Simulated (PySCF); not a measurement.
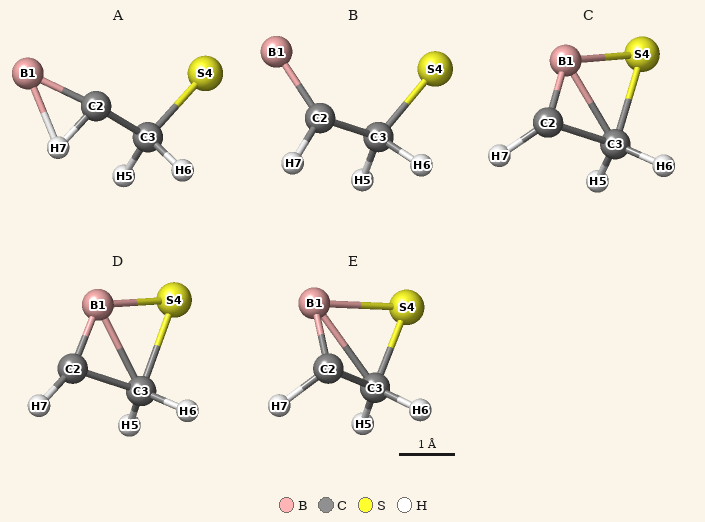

5 geometries from one relaxation of C$_{2}$H$_{3}$BS, in shuffled order. A ball-and-stick model, seen at a tilt.

It is one of the separated reactants of a reaction.

Method: RKS PBE-D4/def2-SVP, density fitting in PySCF 2.14.0. 

**Put them in the order of the run, from the start to the converged end.**

A, B, E, C, D. They are steps 0, 7, 11, 18, 34, at +443.4 kJ/mol, +353.3 kJ/mol, +177.2 kJ/mol, +46.1 kJ/mol relative to the last. After 34 geometry steps the energy has fallen by 443.4 kJ/mol. B1 moves most after the best rigid fit: 1.46 Å. Largest moves by element: B 1.46 Å, S 0.72 Å, H 0.57 Å, C 0.53 Å. Near-neighbour distances that change, for instance: B1–S4 3.782 → 1.752 Å, B1–H7 1.486 → 2.435 Å, B1–C3 2.698 → 1.807 Å, C2–C3 1.427 → 1.573 Å. New bonds form, among them: B1–S4 (3.78 → 1.75 Å). Among the angles between lasting bonds that change: B1–C2–H7 72.7° → 160.0°, B1–C2–C3 144.8° → 75.0°, C3–C2–H7 106.0° → 125.0°. The run took 4.4 min on 2 threads of AMD EPYC 9B14 (shared host).
